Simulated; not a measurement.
# Calculations on C₂H₅BSi

**1. Relaxation**

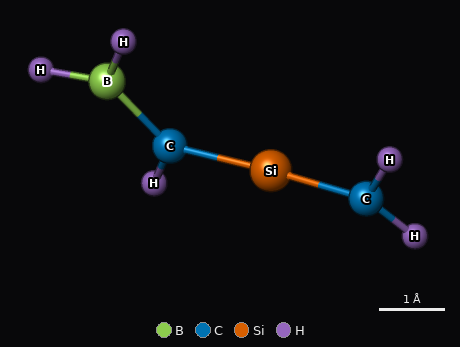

This is the input geometry for a relaxation of C2H5BSi. Style: ball-and-stick. Shown from a free direction.

The run was meant to prepare an end point of a later path (torsion) calculation, from a guessed geometry; whether the relaxed structure still is that end point isn't judged here.

Theory: RKS B3LYP-D4/def2-SVP.

Input file:
```yaml
crystal:
  periodic: [false, false, false]
  atoms:
    - { symbol: B, position_ang: [-0.26294, 1.81712, -1.01678] }
    - { symbol: C, position_ang: [0.35441, 0.44715, -1.02532] }
    - { symbol: Si, position_ang: [0.18348, -0.73782, 0.29323] }
    - { symbol: C, position_ang: [-0.11296, -1.91781, 1.55848] }
    - { symbol: H, position_ang: [-0.11793, 2.53259, -1.93782] }
    - { symbol: H, position_ang: [-0.89004, 2.18816, -0.08801] }
    - { symbol: H, position_ang: [0.92127, 0.10245, -1.88933] }
    - { symbol: H, position_ang: [-0.56044, -1.61466, 2.49418] }
    - { symbol: H, position_ang: [0.48514, -2.81719, 1.61137] }
basis:
  gaussian: { orbitals: def2-SVP }
hamiltonian:
  xc: b3lyp
  dispersion: d4
relax:
  f_tol: 0.015
  max_steps: 40
output:
  orbitals: {}
```

Launched with:
```bash
dft run input.yaml --threads 1 --pin off --max-ram 2048MiB --backend cpu --events-out ev --progress --plain --runs-dir out
```

> What does the optimiser find from here?

The largest move after the best rigid fit is that of H9, 1.20 Å. By element the largest moves are H 1.20 Å, C 0.24 Å, B 0.20 Å, Si 0.14 Å. Near-neighbour distances that change, for instance: Si3–C4 1.755 → 1.691 Å, C2–Si3 1.781 → 1.721 Å, B1–H5 1.175 → 1.209 Å, C4–H8 1.081 → 1.093 Å. Among the angles between lasting bonds that change: B1–C2–Si3 124.3° → 113.5°, Si3–C2–H7 115.3° → 121.0°, B1–C2–H7 120.4° → 125.5°. Over 11 accepted moves (13 points after the start) the energy falls by 0.847 eV. The largest force component goes from 1.5 to 0.0066 eV/Å. The line search rejected the trial steps at points 8, 11 of the run, counted from 0. The run took 34 s on 1 thread of AMD EPYC 7R13 Processor (Zen 3) (shared host), peak memory 0.18 GiB.

History of the run:

```
step  E − E(0), eV  largest force component, eV/Å      note
   0        0.0000                         1.5453          
   1       -0.1945                         0.8510          
   2       -0.3145                         1.2755          
   3       -0.4961                         1.0618          
   4       -0.6579                         0.8427          
   5       -0.7745                         0.6041          
   6       -0.8312                         0.1831          
   7       -0.8437                         0.0898          
   8       -0.8381                         0.2296  rejected
   9       -0.8456                         0.0539          
  10       -0.8466                         0.0526          
  11       -0.8428                         0.0927  rejected
  12       -0.8470                         0.0653          
  13       -0.8473                         0.0066
```

The structure at the end:

```xyz
9

B    -0.1430    1.7243   -0.8829
C     0.2549    0.2966   -1.1872
Si    0.1228   -0.7561    0.1674
C    -0.0377   -1.7233    1.5456
H    -0.0945    2.5779   -1.7379
H    -0.5167    2.0329    0.2281
H     0.6032   -0.0725   -2.1559
H    -0.9772   -2.2350    1.7710
H     0.7881   -1.8448    2.2518
```

The end point in the same view:

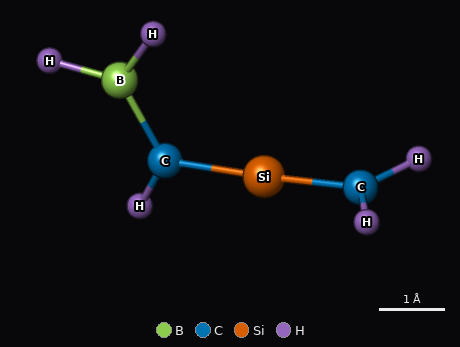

**2. Relaxation**

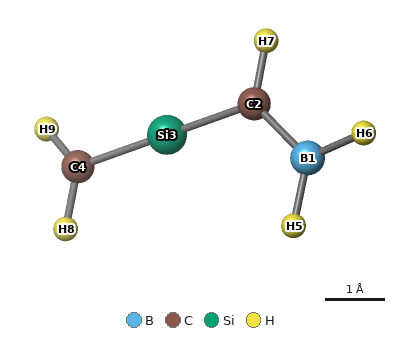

This is the input geometry for a relaxation of C$_{2}$H$_{5}$BSi. A ball-and-stick model, seen at a tilt.

The run was meant to prepare an end point of a later path (torsion) calculation, from a guessed geometry; whether the relaxed structure still is that end point isn't judged here.

These are results of RKS B3LYP-D4/def2-SVP, not measurements.

The input:
```yaml
crystal:
  periodic: [false, false, false]
  atoms:
    - { symbol: B, position_ang: [-0.26294, 1.81712, -1.01678] }
    - { symbol: C, position_ang: [0.35441, 0.44715, -1.02532] }
    - { symbol: Si, position_ang: [1.34916, -0.19602, -2.35527] }
    - { symbol: C, position_ang: [2.42356, -0.74243, -3.63128] }
    - { symbol: H, position_ang: [-0.11793, 2.53259, -1.93782] }
    - { symbol: H, position_ang: [-0.89004, 2.18816, -0.08801] }
    - { symbol: H, position_ang: [0.24116, -0.21476, -0.16758] }
    - { symbol: H, position_ang: [2.48852, -0.19672, -4.56169] }
    - { symbol: H, position_ang: [2.70085, -1.78564, -3.69628] }
basis:
  gaussian: { orbitals: def2-SVP }
hamiltonian:
  xc: b3lyp
  dispersion: d4
relax:
  f_tol: 0.015
  max_steps: 40
```

Launched with:
```bash
dft run input.yaml --threads 1 --pin off --max-ram 2048MiB --backend cpu --events-out ev --progress --plain --runs-dir out
```

**What does the optimiser find from here?**

After 14 accepted moves (15 points after the start) the energy has fallen by 0.850 eV. The largest force component goes from 1.6 to 0.0046 eV/Å. The line search rejected the trial step at point 9 of the run, counted from 0. H9 moves most after the best rigid fit: 1.21 Å. By element the largest moves are H 1.21 Å, C 0.24 Å, B 0.20 Å, Si 0.14 Å. Among the contacts that change: Si3–C4 1.755 → 1.691 Å, C2–Si3 1.781 → 1.721 Å, B1–H5 1.175 → 1.212 Å, C4–H8 1.081 → 1.093 Å. Among the angles between lasting bonds that change: B1–C2–Si3 124.3° → 113.4°, Si3–C2–H7 115.3° → 121.1°, B1–C2–H7 120.4° → 125.5°.

Step by step:

```json
{"step": "0", "E − E(0), eV": "0.0000", "largest force component, eV/Å": "1.5600", "note": ""}
{"step": "1", "E − E(0), eV": "-0.1981", "largest force component, eV/Å": "0.9137", "note": ""}
{"step": "2", "E − E(0), eV": "-0.3179", "largest force component, eV/Å": "1.2511", "note": ""}
{"step": "3", "E − E(0), eV": "-0.4976", "largest force component, eV/Å": "1.0579", "note": ""}
{"step": "4", "E − E(0), eV": "-0.6260", "largest force component, eV/Å": "0.8467", "note": ""}
{"step": "5", "E − E(0), eV": "-0.6940", "largest force component, eV/Å": "0.8574", "note": ""}
{"step": "6", "E − E(0), eV": "-0.8215", "largest force component, eV/Å": "0.2883", "note": ""}
{"step": "7", "E − E(0), eV": "-0.8440", "largest force component, eV/Å": "0.0416", "note": ""}
{"step": "8", "E − E(0), eV": "-0.8463", "largest force component, eV/Å": "0.1001", "note": ""}
{"step": "9", "E − E(0), eV": "-0.8463", "largest force component, eV/Å": "0.1145", "note": "rejected"}
{"step": "10", "E − E(0), eV": "-0.8486", "largest force component, eV/Å": "0.0298", "note": ""}
{"step": "11", "E − E(0), eV": "-0.8496", "largest force component, eV/Å": "0.0174", "note": ""}
{"step": "12", "E − E(0), eV": "-0.8497", "largest force component, eV/Å": "0.0268", "note": ""}
{"step": "13", "E − E(0), eV": "-0.8500", "largest force component, eV/Å": "0.0304", "note": ""}
{"step": "14", "E − E(0), eV": "-0.8503", "largest force component, eV/Å": "0.0211", "note": ""}
{"step": "15", "E − E(0), eV": "-0.8503", "largest force component, eV/Å": "0.0046", "note": ""}
```

Final geometry:

```xyz
9

B    -0.2707    1.6685   -1.1528
C     0.5319    0.4188   -0.8643
Si    1.4052   -0.1637   -2.2277
C     2.2288   -0.6700   -3.6156
H    -0.2584    2.1603   -2.2607
H    -0.9331    2.1952   -0.2889
H     0.5819   -0.0955    0.0996
H     3.2346   -0.3059   -3.8413
H     1.7667   -1.3583   -4.3283
```

The end point in the same view:

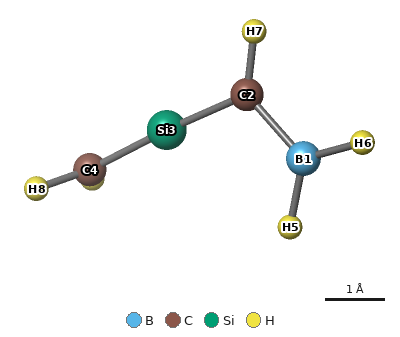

**3. Path**

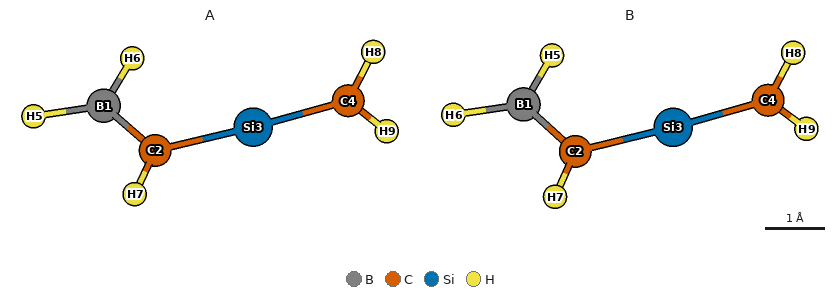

The two relaxed end points of a path for C2H5BSi. A ball-and-stick model, seen from a free direction.

The calculation used RKS B3LYP-D4/def2-SVP.

Set-up: 5 movable images; climbing image; force threshold 0.05 eV/Å; iteration limit 60.

Start:
```xyz
9

B    -0.1121    1.7320   -0.8723
C     0.2126    0.2903   -1.1970
Si    0.0992   -0.7611    0.1603
C    -0.0380   -1.7261    1.5425
H    -0.0676    2.5861   -1.7270
H    -0.4219    2.0515    0.2552
H     0.5010   -0.0891   -2.1813
H    -0.9865   -2.1997    1.8096
H     0.8133   -1.8838    2.2101
```

End:
```xyz
9

B    -0.1111    1.7316   -0.8714
C     0.2139    0.2905   -1.1979
Si    0.0975   -0.7617    0.1587
C    -0.0377   -1.7255    1.5420
H    -0.4146    2.0485    0.2586
H    -0.0749    2.5862   -1.7263
H     0.4977   -0.0890   -2.1836
H    -0.9854   -2.1994    1.8112
H     0.8146   -1.8811    2.2088
```

Predict the minimum-energy path and its barrier.

Answer. The barrier is about 17.4 kcal/mol in both directions, with image 3 at the top; the ends have the same energy. The motion is a rotation about the B1–C2 bond by about 180°. No bond forms or breaks between the ends. Among the angles between lasting bonds that change up to the highest image: B1–C2–Si3 113.5° → 130.3°, B1–C2–H7 125.5° → 115.7°. The band converged in 23 iterations. The largest component of the band force went from 28 to 0.038 eV/Å. The climbing image converged on the top of the path. Its vibrational analysis gives one imaginary mode (623i cm⁻¹), as a transition state must have.

Energies of the converged images:

| image | path (Å) | E (kcal/mol) |
| --- | --- | --- |
| 0 | 0.00 | 0.0 |
| 1 | 0.84 | 1.6 |
| 2 | 1.68 | 8.7 |
| 3 | 2.52 | 17.4 |
| 4 | 3.33 | 8.7 |
| 5 | 4.14 | 1.5 |
| 6 | 4.96 | 0.0 |

The geometry at the top of the path:

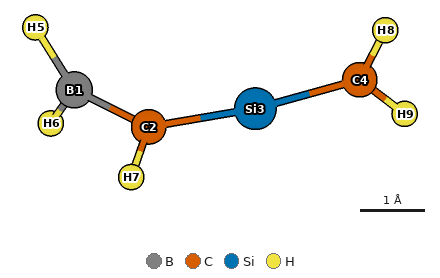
